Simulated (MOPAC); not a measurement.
# SnCl3F (SMILES [F][Sn]([Cl])([Cl])[Cl]) at PM3

What is the vertical ionisation energy of SnCl3F at PM3? 

Program for the calculation: MOPAC 23.2.5.

5 further runs of the same task are left out: 5 set aside as unsound or not needed.

**1. The molecule**

SnCl3F has 5 atoms, charge 0, and is taken as a singlet. As SMILES, `[F][Sn]([Cl])([Cl])[Cl]`. The shape was relaxed beforehand at PM3.

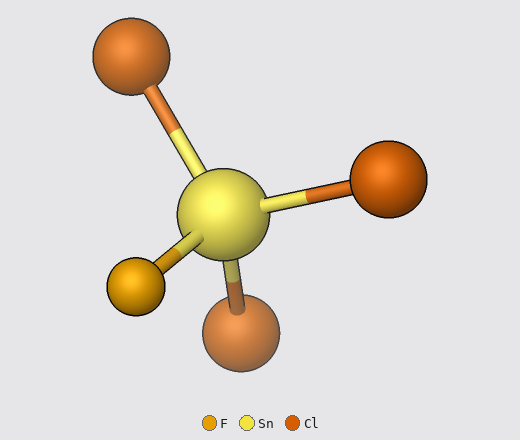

The structure, seen from a chosen angle (fluorine amber, tin yellow, chlorine orange).

**2. The harmonic vibrations at PM3**

The input, cl3fsn.mop:

```
SINGLET FORCE CHARGE=0 THERMO(298,398,100) PM3 AUX(PRECISION=6) THREADS=1
frequencies of Cl3FSn
[F][Sn]([Cl])([Cl])[Cl]
F     -0.347201 1    -0.156949 1     1.885258 1
Sn     0.002649 1    -0.004507 1     0.012332 1
Cl     1.785609 1    -1.451399 1    -0.444005 1
Cl    -1.965477 1    -0.643306 1    -1.082771 1
Cl     0.550504 1     2.238023 1    -0.377559 1
```

The run is started by

```console
mopac cl3fsn.mop
```

cl3fsn.out:

```text
MOPAC v23.2.5
PM3 CALCULATION RESULTS
[...]
           Empirical Formula: F Sn Cl3  =     5 atoms
      MOLECULAR POINT GROUP   :   C3v
[...]
 DIPOLE           X         Y         Z       TOTAL
 POINT-CHG.     0.960    -0.002    -0.002     0.960
 HYBRID        -0.539    -0.000    -0.000     0.539
 SUM            0.421    -0.002    -0.002     0.421
          GRADIENT NORM =   0.05063
[...]
          ZERO POINT ENERGY       3.134 KCAL/MOL
[...]
 FREQUENCY            79.96         Sn2 -- Cl3         +40.4% ( 85.4%)      0.1%
[...]
 FREQUENCY            91.08         Sn2 -- Cl3         +32.3% (192.4%)      0.6%
[...]
 FREQUENCY           124.59         F 1 -- Sn2         +56.0% ( 95.1%)      0.0%
[...]
 FREQUENCY           279.25         Sn2 -- Cl3         +33.1% ( 61.8%)     90.1%
[...]
 FREQUENCY           318.62         Sn2 -- Cl3         +54.2% ( 83.7%)     98.2%
[...]
 FREQUENCY           775.38         F 1 -- Sn2         +94.0% (100.0%)    100.0%
[...]
   TEMP. (K)   PARTITION FUNCTION   H.O.F.    ENTHALPY  HEAT CAPACITY ENTROPY
                                   KCAL/MOL   CAL/MOLE    CAL/K/MOL  CAL/K/MOL
 298.00  VIB.     0.3009D+03                  3137.6290    15.4161    21.8693
         ROT.     0.2236D+06                   888.2803     2.9808    27.4583
         INT.     0.6727D+08                  4025.9093    18.3969    49.3276
         TRA.     0.3686D+28                  1480.4672     4.9680    42.3752
         TOT.                     -128.660    5506.3765    23.3650    91.7028
 298.00  VIB.     0.3009D+03                  3137.6290    15.4161    21.8693
         ROT.     0.2236D+06                   888.2803     2.9808    27.4583
[...]
           FORCE CONSTANT IN CARTESIAN COORDINATES (Millidynes/A)
    ATOM   CHEMICAL       X               Y               Z
   NUMBER   SYMBOL  FORCE CONSTANT  FORCE CONSTANT  FORCE CONSTANT
      1       F        5.802257        0.115697        0.115683
      2      Sn        6.316492        2.298120        2.298109
      3      Cl        0.181639        1.411064        0.073375
      4      Cl        0.183819        0.407018        1.075241
      5      Cl        0.183267        0.406671        1.076141
[...]
 * JOB ENDED NORMALLY *
[...]
```

It took 0.04 s on 1 thread of Intel Xeon 6975P-C (Granite Rapids), shared host.

**3. The doublet cation: a single-point energy at PM3**

The input, cl3fsn.mop:

```
DISP UHF 1SCF CHARGE=1 PM3 AUX(PRECISION=6) T=10M THREADS=1
Cl3FSn

F     -0.347201 1    -0.156949 1     1.885258 1
Sn     0.002649 1    -0.004507 1     0.012332 1
Cl     1.785609 1    -1.451399 1    -0.444005 1
Cl    -1.965477 1    -0.643306 1    -1.082771 1
Cl     0.550504 1     2.238023 1    -0.377559 1
```

The run is started by

```console
mopac cl3fsn.mop
```

cl3fsn.out:

```text
MOPAC v23.2.5
PM3 CALCULATION RESULTS
[...]
           Empirical Formula: F Sn Cl3  =     5 atoms
      MOLECULAR POINT GROUP   :   C3v
[...]
     SCF FIELD WAS ACHIEVED
[...]
                              SUM =        134.82721 KCAL/MOL = FINAL HEAT OF FORMATION
          TOTAL ENERGY            =      -1463.86454 EV
          ELECTRONIC ENERGY       =      -3228.25550 EV
          CORE-CORE REPULSION     =       1764.39096 EV
          COSMO AREA              =        148.72 SQUARE ANGSTROMS
          COSMO VOLUME            =        142.70 CUBIC ANGSTROMS
          IONIZATION POTENTIAL    =         15.932042 EV
          ALPHA SOMO LUMO (EV)    =        -15.932 -8.751
          BETA  SOMO LUMO (EV)    =        -15.936-10.746
          NO. OF ALPHA ELECTRONS  =         16
          NO. OF BETA  ELECTRONS  =         15
          MOLECULAR WEIGHT        =        244.0474         POINT GROUP:  C3v
[...]
                             CARTESIAN COORDINATES
   1    F       -0.347201000    -0.156949000     1.885258000
   2   Sn        0.002649000    -0.004507000     0.012332000
   3   Cl        1.785609000    -1.451399000    -0.444005000
   4   Cl       -1.965477000    -0.643306000    -1.082771000
   5   Cl        0.550504000     2.238023000    -0.377559000
           Empirical Formula: F Sn Cl3  =     5 atoms
      MOLECULAR POINT GROUP   :   C3v
[...]
              NET ATOMIC CHARGES AND DIPOLE CONTRIBUTIONS
  ATOM NO.   TYPE          CHARGE      No. of ELECS.   s-Pop       p-Pop
    1          F          -0.280325        7.2803     1.62404     5.65629
    2         Sn           0.590801        3.4092     1.26389     2.14531
    3         Cl           0.097030        6.9030     1.98196     4.92101
    4         Cl           0.103889        6.8961     1.98195     4.91416
    5         Cl           0.488605        6.5114     1.97714     4.53425
 DIPOLE           X         Y         Z       TOTAL
 POINT-CHG.     1.483     4.423    -3.542     5.857
 HYBRID        -0.087     0.325     0.940     0.999
 SUM            1.397     4.748    -2.602     5.591
[...]
                    (S**2)  =    0.751990
[...]
 * JOB ENDED NORMALLY *
[...]
```

Run time: 0.06 s. Hardware: 1 thread of Intel Xeon 6975P-C (Granite Rapids), shared host.

**4. Outcome**

Level: PM3.

| quantity | value |
| --- | --- |
| run 2, PM3: heat of formation | -128.7 kcal/mol |
| doublet cation: total energy | -53.79603 Eh |
| doublet cation: HOMO energy (over α and β) | -15.93 eV |
| doublet cation: heat of formation | 134.8 kcal/mol |
| doublet cation: ⟨S²⟩ | 0.752 |
| vertical ionisation energy (to the doublet cation) | 11.426 eV |

What this shows: The vertical ionisation energy comes to 11.43 eV (1102 kJ/mol).
